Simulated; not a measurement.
Consider C₂H₈GaN (GaH2(NMe2)).

The calculation's input:

```
crystal:
  periodic: [false, false, false]
  atoms:
    - {symbol: Ga, position_ang: [0.955996, 1.644118, 0.002124]}
    - {symbol: H, position_ang: [1.724353, 1.978385, -1.309524]}
    - {symbol: H, position_ang: [0.864314, 2.473357, 1.316100]}
    - {symbol: N, position_ang: [0.038598, 0.066923, -0.000321]}
    - {symbol: C, position_ang: [-0.733406, -0.409418, 1.125817]}
    - {symbol: C, position_ang: [0.007946, -0.838174, -1.127649]}
    - {symbol: H, position_ang: [-1.800774, -0.552364, 0.859177]}
    - {symbol: H, position_ang: [-0.687518, 0.304360, 1.962357]}
    - {symbol: H, position_ang: [-0.361235, -1.387918, 1.493029]}
    - {symbol: H, position_ang: [0.604476, -0.442941, -1.963909]}
    - {symbol: H, position_ang: [0.413658, -1.836159, -0.862585]}
    - {symbol: H, position_ang: [-1.026407, -1.000178, -1.494616]}
basis:
  gaussian: {orbitals: def2-TZVP, initial_orbitals: start.molden}
hamiltonian: {xc: pbe0, dispersion: d4}
scf: {omitted_lower_state_checks: [starts]}
output: {orbitals: {seedname: orbitals}}
```

Launched as:

```sh
dft run in.yaml --threads 4 --pin off --events-out ev --progress --plain --max-ram 3916MiB
```

Geometry: r2SCAN-D4/def2-SVP.

Computed with RKS PBE0-D4/def2-TZVP.

Question: What can the converged electron density and electron localisation function tell about the bonding?

Answer: C–N (1.45 Å): ρ at the midpoint is about 2 e/Å³; the ELF peaks at about 0.90 between the atoms (localised, covalent bonding).
Ga–N (1.82 Å): the density is about 0.91 e/Å³ at the midpoint; the ELF peaks at about 0.85 in the valence shell of N, 0.6 Å from its nucleus, and is about 0.35 at the midpoint.
C–H (1.10 Å): the density is about 2 e/Å³ at the midpoint; the ELF climbs to about 1 towards the hydrogen, as it does in any bond to H; a covalent bond by its length.
Ga–H (1.56 Å): ρ is about 1 e/Å³ halfway; the ELF climbs to about 1 towards the hydrogen.

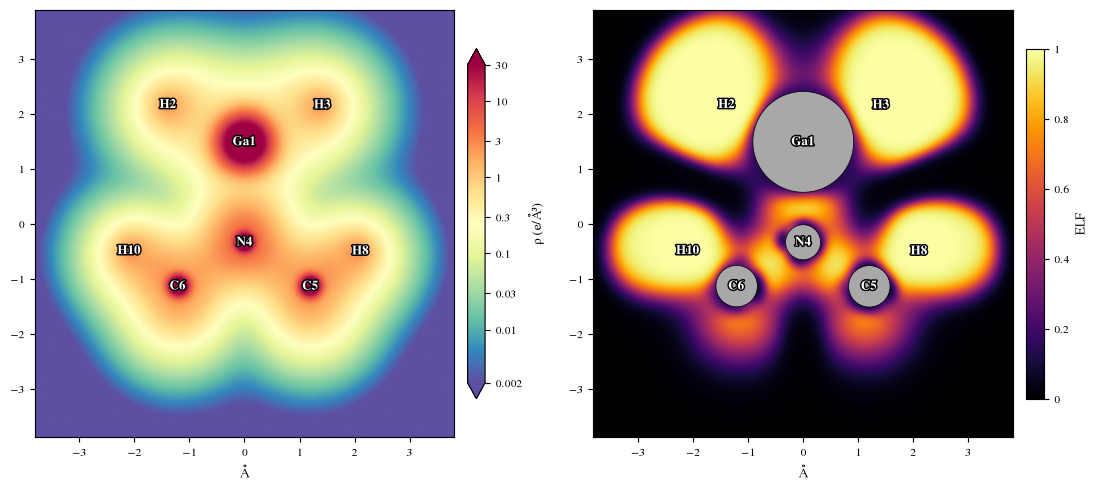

Computed electron density and electron localisation function on the plane of atoms Ga1, N4 and C6, in this order. Grey discs cover the atomic cores in the ELF map. 

Time and hardware: the PBE0-D4/def2-TZVP single point behind this (12 atoms in its input) took 1.9 s of wall time on 4 threads of Arm Neoverse V2. The host was shared, so the time is rough. The program was a development build.
